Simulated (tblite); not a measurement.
Run report: C₉H₁₀FO (charge +1), frequency calculation

System: C₉H₁₀FO, charge +1.
Method: GFN2-xTB harmonic vibrations, gas phase (tblite 0.8.0).

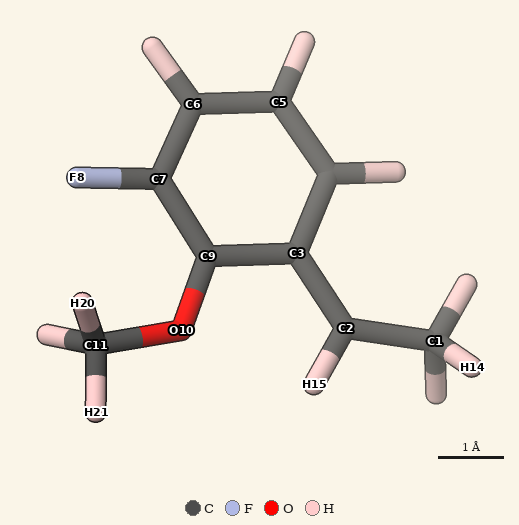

Fig. 1: The structure as given in the input (stick view, seen at a tilt; atoms are numbered from 1 in the order of the input). Bond lengths as drawn: C–C 1.36 to 1.46 Å, C–F 1.34 Å, C–H 1.08 to 1.09 Å and C–O 1.31 to 1.42 Å.

### Results in brief

```csv
quantity,value
outcome,converged
total energy,−889.6628 eV
zero-point energy,102.1020 kcal/mol
hardware,"1 CPU thread, shared host"
wall time,0.97 s
peak memory,0.18 GiB
```

### Input
```
{"job": {"kind": "ir", "xc": "GFN2-xTB", "basis": "xTB"}, "charge": 1, "multiplicity": 1}
C      2.987005    -0.921829    -0.134925
C      1.535200    -0.947511    -0.111176
C      0.660091     0.112603     0.009722
C      1.096149     1.468884     0.135260
C      0.208385     2.495516     0.238991
C     -1.170229     2.230946     0.225677
C     -1.635317     0.942426     0.112632
F     -2.962335     0.751031     0.108764
C     -0.770665    -0.166858     0.002325
O     -1.116674    -1.423187    -0.108193
C     -2.467450    -1.872235    -0.143225
H      3.332429    -1.381015    -1.066979
H      3.433066     0.060384    -0.025355
H      3.366042    -1.591006     0.643872
H      1.088665    -1.932193    -0.203579
H      2.153709     1.672479     0.144725
H      0.547597     3.514350     0.331263
H     -1.890579     3.032065     0.303684
H     -3.001661    -1.459501    -1.000897
H     -2.998534    -1.613574     0.774231
H     -2.403815    -2.954833    -0.237288
```

The first line tells a small driver script what to run in tblite; the rest is the geometry in Å.

Launch command:
```bash
OMP_NUM_THREADS=1 python <driver script> task.json out
```

### The program's output
```
mode    cm-1     km/mol
  1      59.9      0.03
  2     103.8     11.11
  3     107.2      9.75
  4     177.7      0.13
  5     192.5      0.08
  6     194.7      1.44
  7     226.2      0.11
  8     257.7      2.19
  9     305.6      2.57
 10     341.0      6.52
 11     388.1      5.33
 12     411.9      2.59
 13     440.1      0.18
 14     494.5      1.15
 15     542.2      1.45
 16     606.2      9.39
 17     686.0     16.87
 18     707.5     22.73
 19     788.7     47.29
 20     790.9      8.29
 21     827.3      1.43
 22     900.9      8.30
 23     923.4      0.05
 24     947.5     15.43
 25     952.4     97.84
 26    1006.8     11.72
 27    1029.6      5.93
 28    1084.0      0.34
 29    1095.0     13.39
 30    1134.7      1.66
 31    1173.8      4.23
 32    1191.7     13.40
 33    1208.2     17.10
 34    1239.8     35.14
 35    1297.1    374.10
 36    1323.8    204.86
 37    1327.7     65.48
 38    1375.7     24.28
 39    1381.3    211.55
 40    1393.6     90.08
 41    1396.6    328.02
 42    1432.1     90.56
 43    1439.0     99.21
 44    1439.6     57.92
 45    1525.6    100.57
 46    1539.9    209.75
 47    1586.0    158.14
 48    2938.7     12.90
 49    2976.0     52.64
 50    2993.9      0.22
 51    2999.1      1.28
 52    3042.9      1.29
 53    3043.3      6.52
 54    3084.9      3.06
 55    3101.0     11.18
 56    3117.9      5.45
 57    3128.4      1.85
```

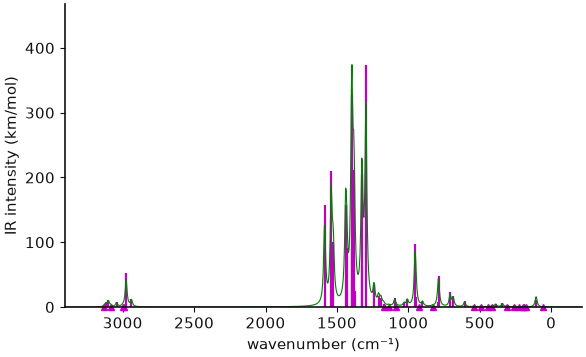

Fig. 2: Harmonic infrared spectrum, unscaled: sticks (degenerate modes added up, dark ones marked on the axis) with a Lorentzian envelope of 16 cm⁻¹ full width, scaled to the tallest stick. 57 modes from 60 to 3128 cm⁻¹, none imaginary. The strongest line is at 1297 cm⁻¹ (374 km/mol).

Hardware used: one thread of Arm Neoverse V1. The machine was shared with other jobs.
